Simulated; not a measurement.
System: WSeTe/WSeTe (multilayer of trigonal-prismatic sheets).

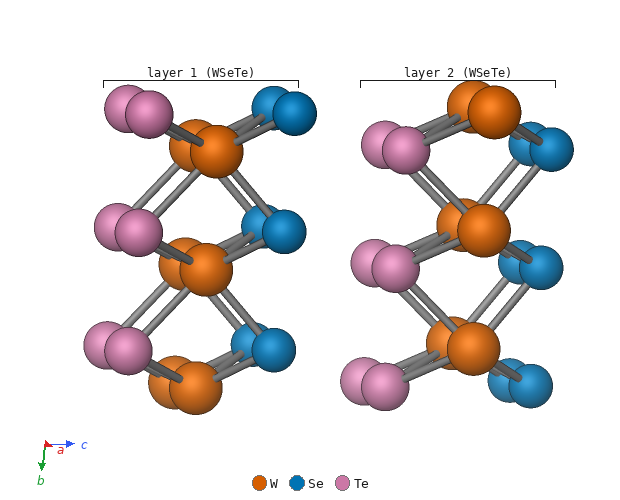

The structure (tungsten orange, selenium blue, tellurium pink). 2×3×1 cells are drawn.

The cell holds 6 atoms: 2 W, 2 Se and 2 Te. Cell: a = 3.338 Å, b = 3.338 Å, c = 43.100 Å, α = 90.0°, β = 90.0°, γ = 120.0°. Regions: layer 1 (WSeTe), 3 atoms (1 W, 1 Se and 1 Te); layer 2 (WSeTe), 3 atoms (1 W, 1 Se and 1 Te). Vacuum lies along c.

```xyz
6
Lattice="3.3382 0.0000 0.0000 -1.6691 2.8909 0.0000 0.0000 0.0000 43.1000" Properties=species:S:1:pos:R:3
W     0.0000    1.9273   18.4480
Se    1.6691    0.9636   20.0791
Te    1.6691    0.9636   16.5697
W     1.6691    0.9636   24.9007
Se    0.0000    1.9273   26.5303
Te    0.0000    1.9273   23.0188
```

The structure was relaxed with PBEsol-D3(BJ). At the settings of the band run the largest force is still 0.12 eV/Å. The runs that relaxed it are not among those shown. Spin-orbit coupling is left out unless a run names it.

Gaps computed with an electronic-structure code without a self-energy: PBEsol 0.82 eV and PBEsol+SOC 0.62 eV.

**Question.** What gap should G0W0 on PBEsol give (6×6×1 mesh, 494 empty bands, screening to 65 eV, PAW set soft_1 files)?

About 1.19 eV: on its mesh the run moves the gap from 0.87 eV by +0.37 eV, and the mesh misses the edges by 0.06 eV. Spin-orbit coupling is not in that value; its −0.20 eV at the PBEsol level would bring it to about 1.00 eV. Bands and cutoff are finite, so the gap is not at the basis limit. The miss can reach some tenths of an eV and take either sign; the mesh is an error of its own. The mesh in the plane is coarse for a sheet; gap and any exciton binding can still move on denser ones. The many-body steps are scalar-relativistic: spin-orbit coupling is not in them.

What the underlying runs cost (TeWSe, 6 atoms, k-mesh 6×6×1, cutoff 420 eV), all on 4 threads of Arm Neoverse V1, shared host:

| run | level | empty bands | screening cutoff | frequencies | wall time |
| --- | --- | --- | --- | --- | --- |
| SCF and bands | PBEsol | – | – | – | 18 s |
| G0W0 | PBEsol | 494 | 65 eV | contour deformation | 13 min |
| SCF and bands | PBEsol, spin-orbit | – | – | – | 67 s |

[Paths, hosts, dates, memory and timing lines, banners, echoed tables and standing remarks are left out of the program output.]

[Logs are printed without paths, hosts, clocks, repeated set-up lines and the standing remarks that a program may print on its own settings, such as how far it seeks lower states.]

[Runs of the session that timed out or met a known fault of the program may be left out.]

[Cells called generated may have been cut or substituted from an entry of the Crystallography Open Database or the Materials Project.]

[Hosts, paths, dates, database ids (printed as entryN), source tags and the programs' standing remarks are cut or masked in the printed files.]
